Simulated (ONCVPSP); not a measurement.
# Pseudopotential generation for fluorine: ONCV, PBE

Do these settings give a usable potential? It is generated, then checked for transferability, scattering, ghosts and hardness.

Method: ONCVPSP 4.0.1, PBE, scalar-relativistic.

### Step 1. Settings

The settings as typed:

- element: fluorine (F, Z = 9)
- type: optimised norm-conserving Vanderbilt (ONCV)
- frozen core: [He]
- valence charge: 7
- reference configuration: 2s2 2p4.5 (charge +0.5)
- partial waves: 2s: rc 0.70 bohr, ncon 3, nbas 7, qcut 11.5 1/bohr, 2 projectors, debl 1.6 Ha; 2p: rc 1.20 bohr, ncon 4, nbas 8, qcut 17.3 1/bohr, 1 projector
- local potential: polynomial inside 0.45 bohr (lpopt 5, dvloc0 -1 Ha)
- core correction: Teter function, fcfact 3.75, rcfact 1.8

The nodes and maxima of the atom's own shells, from an earlier all-electron run, set the scale for the radii.

All-electron outer shells of the reference configuration (PBE, scalar-relativistic, ld1.x):

```csv
shell,level (eV),outermost node (bohr),outermost maximum (bohr)
1s,-673.03,–,0.11
2s,-38.21,0.24,0.76
2p,-19.23,–,0.70
```

### Step 2. Generating the potential

Contents of F.dat:

```
# ATOM AND REFERENCE CONFIGURATION
# atsym  z   nc   nv     iexc    psfile
  F 9.00    1    2        4      upf
#
#   n    l    f
    1    0    2.00
    2    0    2.00
    2    1    4.50
#
# PSEUDOPOTENTIAL AND OPTIMIZATION
# lmax
    1
#
#   l,   rc,      ep,       ncon, nbas, qcut
    0    0.70    0.00    3    7   11.50
    1    1.20    0.00    4    8   17.30
#
# LOCAL POTENTIAL
# lloc, lpopt,  rc(5),   dvloc0
    4    5    0.45   -1.00
#
# VANDERBILT-KLEINMAN-BYLANDER PROJECTORs
# l, nproj, debl
    0    2    1.60
    1    1    3.50
#
# MODEL CORE CHARGE
# icmod, fcfact, rcfact
    3    3.75    1.80
#
# LOG DERIVATIVE ANALYSIS
# epsh1, epsh2, depsh
   -3.00    5.00    0.02
#
# OUTPUT GRID
# rlmax, drl
    6.00    0.01
#
# TEST CONFIGURATIONS
# ncnf
    4
# nvcnf
#   n    l    f
    2
    2    0    2.00
    2    1    5.00
#
    2
    2    0    2.00
    2    1    4.00
#
    2
    2    0    2.00
    2    1    3.00
#
    2
    2    0    1.00
    2    1    6.00
#
```

The run is started by

```console
oncvpsp.x < F.dat > F.out
```

Output in F.out (without the consistency checks and plot data):

```text
ONCVPSP  (Optimized Norm-Conservinng Vanderbilt PSeudopotential)
scalar-relativistic version 4.0.1

#   n    l    f        energy (Ha)
    1    0    2.00    -2.4733570E+01
    2    0    2.00    -1.4040689E+00
    2    1    4.50    -7.0677430E-01

Reference configufation results
  iterations    23
  all-electron total energy (Ha)   -9.94671589D+01

Begin loop to  construct optimized pseudo wave functions
and semi-local pseudopoentials for all angular momenta

   Wellstate for l =  0  n =  3
     eigenvalue =   0.1959
     asymptotic potential =   0.6959
     half-point radius =  3.4863

Calculating optimized projector #   1

 for l=   0

    Fraction of norm inside rc  0.279580
    Optimizing pswf for qcut=  11.48 a_B^-1,  ecut=  65.93 Ha
    Residual kinetic energy error=  1.36D-04 Ha

    Energy error per electron        Cutoff
         Ha          eV             Ha
         0.01000     0.27211       39.10
         0.00100     0.02721       54.18
         0.00010     0.00272       70.18
         0.00001     0.00027      267.45

Calculating optimized projector #   2

 for l=   0

    Fraction of norm inside rc  0.039218
    Optimizing pswf for qcut=  11.48 a_B^-1,  ecut=  65.93 Ha
    Residual kinetic energy error=  2.83D-05 Ha

    Energy error per electron        Cutoff
         Ha          eV             Ha
         0.01000     0.27211       24.87
         0.00100     0.02721       43.88
         0.00010     0.00272       57.70
         0.00001     0.00027      146.51

Calculating optimized projector #   1

 for l=   1

    Fraction of norm inside rc  0.692064
    Optimizing pswf for qcut=  17.32 a_B^-1,  ecut= 149.91 Ha
    Residual kinetic energy error=  9.61D-10 Ha

    Energy error per electron        Cutoff
         Ha          eV             Ha
         0.01000     0.27211       51.75
         0.00100     0.02721       70.41
         0.00010     0.00272       87.23
         0.00001     0.00027      102.79

Construct Vanderbilt / Kleinmman-Bylander projectors

B matrix Hermiticity error, ll=   0
   1   2    8.2631E-05

  Orthonormal projector coefficients  2.1465E+01  2.4576E+00

Model core correction analysis
  based on d2Exc/dn_idn_j

d2excae - all-electron derivatives

   -5.786029D-02   -5.060859D-02
   -5.061041D-02   -4.993240D-02

d2excps - pseudofunction derivatives with no core correction

   -5.629797D-02   -5.261205D-02
   -5.261286D-02   -5.234716D-02

rms 2nd derivative error    2.018389E-03

rmatch, rhocmatch    0.3199   21.1350

Teter function model core charge with specified parameters

d2excps - pseudofunction derivatives with core correction

   -5.611720D-02   -5.093204D-02
   -5.093342D-02   -4.875053D-02

rms 2nd derivative error    1.077512E-03

Pseudoatom total energy  -23.912842

Diagnostic tests using Vanderbilt-Kleinman-Bylander pseudopotentials
  1 or more projectors used as specified by nproj input data

   l    rcore       rmatch      e in        delta e   norm test  slope test

   0   0.7004018   0.7216675  -1.4040689   0.0000103   1.0000646   0.9996143
   0   0.7004018   0.7216675   0.1959311   0.0002854   1.0002139   1.0002139

   1   1.2071562   1.2438081  -0.7067743  -0.0000065   0.9999972   1.0000140

 Testing for bound ghosts
   n   l    E NL Schr. Eq   E Basis Diag.   E Cutoff

   1   0       -1.404059       -1.299627    379.85

   2   1       -0.706781       -0.701455    152.29

 Testing for highly-localized positive-energy ghosts
       l    <radius>/rc     E Basis Diag.   E Cutoff

Test configuration 0

   n   l     f        eae           eps        diff
   1   0  2.0000  -24.73357002
   2   0  2.0000   -1.40406893   -1.40405861    1.03D-05
   2   1  4.5000   -0.70677430   -0.70678076   -6.46D-06

    Total energies and differences
      AE_ref= -9.94671589D+01  AE_tst= -9.94671589D+01  dif=  0.00D+00
      PS_ref= -2.39128416D+01  PS_tst= -2.39128416D+01  dif= -3.55D-14
      PSP excitation error=  3.55D-14

Test configuration 1

   n   l     f        eae           eps        diff
   1   0  2.0000  -24.37853201
   2   0  2.0000   -1.09878951   -1.09866435    1.25D-04
   2   1  5.0000   -0.40834358   -0.40835176   -8.18D-06

    Total energies and differences
      AE_ref= -9.94671589D+01  AE_tst= -9.97443626D+01  dif= -2.77D-01
      PS_ref= -2.39128416D+01  PS_tst= -2.41900718D+01  dif= -2.77D-01
      PSP excitation error=  2.65D-05

Test configuration 2

   n   l     f        eae           eps        diff
   1   0  2.0000  -25.14104769
   2   0  2.0000   -1.74146106   -1.74154131   -8.02D-05
   2   1  4.0000   -1.04032161   -1.04021806    1.04D-04

    Total energies and differences
      AE_ref= -9.94671589D+01  AE_tst= -9.90317940D+01  dif=  4.35D-01
      PS_ref= -2.39128416D+01  PS_tst= -2.34774688D+01  dif=  4.35D-01
      PSP excitation error= -7.85D-06

Test configuration 3

   n   l     f        eae           eps        diff
   1   0  2.0000  -26.10145694
   2   0  2.0000   -2.49865894   -2.49854865    1.10D-04
   2   1  3.0000   -1.80083139   -1.79970683    1.12D-03

    Total energies and differences
      AE_ref= -9.94671589D+01  AE_tst= -9.76211871D+01  dif=  1.85D+00
      PS_ref= -2.39128416D+01  PS_tst= -2.20672875D+01  dif=  1.85D+00
      PSP excitation error=  4.18D-04

Test configuration 4

   n   l     f        eae           eps        diff
   1   0  2.0000  -24.40167746
   2   0  1.0000   -1.11640207   -1.11589792    5.04D-04
   2   1  6.0000   -0.42409330   -0.42423461   -1.41D-04

    Total energies and differences
      AE_ref= -9.94671589D+01  AE_tst= -9.90529817D+01  dif=  4.14D-01
      PS_ref= -2.39128416D+01  PS_tst= -2.34990771D+01  dif=  4.14D-01
      PSP excitation error=  4.13D-04
```

Run time: 1.4 s. Hardware: 1 thread, shared host.

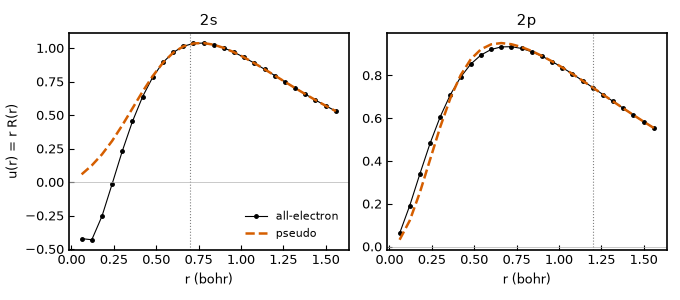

All-electron and pseudo partial waves (2s, 2p), with the matching radii dotted. The curves join 26 sampled radii.

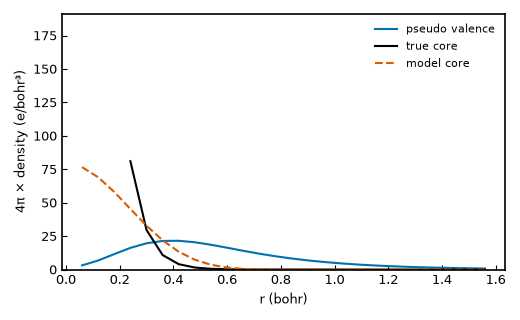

Valence density, true core and model core. The true core is left out near the nucleus, where the program caps it.

### Step 3. The configuration tests of the same run

The tests as a table, with energies relative to 2s2 2p4.5.

```csv
valence configuration,charge,ΔE all-electron (eV),error AE − PS (meV)
2s2 2p5,0,-7.543,+0.7
2s2 2p4,+1,11.847,-0.2
2s2 2p3,+2,50.231,+11
2s1 2p6,0,11.270,+11
```

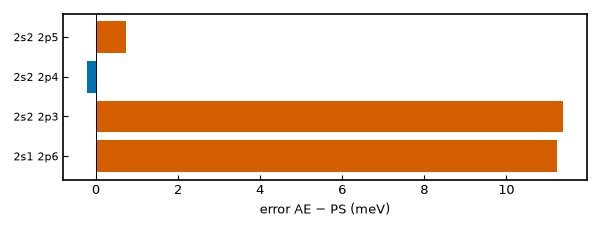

Error of the potential in each test configuration.

### Step 4. Logarithmic derivatives

Taken from the files of the generation run. The phase is arctan(r·R′/R) of the radial function R, unwrapped, with energies in Ha. A pole is an energy at which the radial function vanishes at the test radius. The pseudo phase is shifted by a multiple of π to meet the all-electron one at the reference energy. Levels narrower than the energy grid can be missing from the poles. The last column is the largest difference on the grid between −0.5 and +0.5 Ha.

| channel | radius (bohr) | reference (Ha) | poles AE | poles PS | window around the reference with phases within 0.05 rad (Ha) | largest difference near zero (rad) |
| --- | --- | --- | --- | --- | --- | --- |
| s | 0.71 | -1.40 | none | none | the whole range | 0.000 |
| p | 1.22 | -0.71 | 0.58 | 0.59 | below 3.4 | 0.001 |

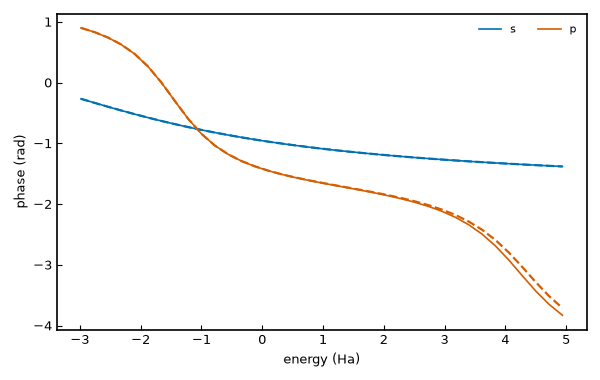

Phases by channel: all-electron solid, pseudo dashed.

### Step 5. Convergence and ghost test

Read off the output, the cutoffs (Ha) at which the residual kinetic energy of the hardest occupied pseudo-wave falls to 1 and 0.1 mHa per electron: 70 Ha and 87 Ha.

The program's own ghost test: no bound ghost flagged; no localised positive-energy state flagged.

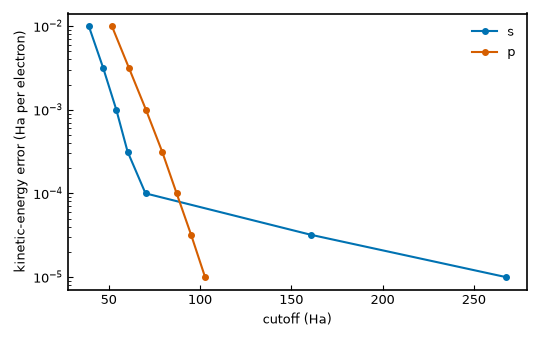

Convergence profile of the first projector's wave in each channel.

### Step 6. Results

```
                                                quantity                 value
  cutoffs for 1 and 0.1 mHa per electron, occupied waves       70 Ha and 87 Ha
                                            bound ghosts            none found
                                          GHOST(+) flags    none at low energy
                            largest test error (AE − PS)  +11 meV, for 2s2 2p3
largest phase difference near zero energy, channels read             0.001 rad
 rms error of d²Exc/dn², without and with the model core     2.02 and 1.08 mHa
```

What this shows: By total energies transferability is good: the largest error is 11 meV on 50.2 eV, for 2s2 2p3. It counts as very hard, with 70 Ha needed at the looser tolerance. At the looser tolerance the 2p wave is the slowest; 2s needs 54 Ha. The program's ghost test flags no bound state. Near zero energy the phases of the channels with partial waves agree within 0.001 rad.
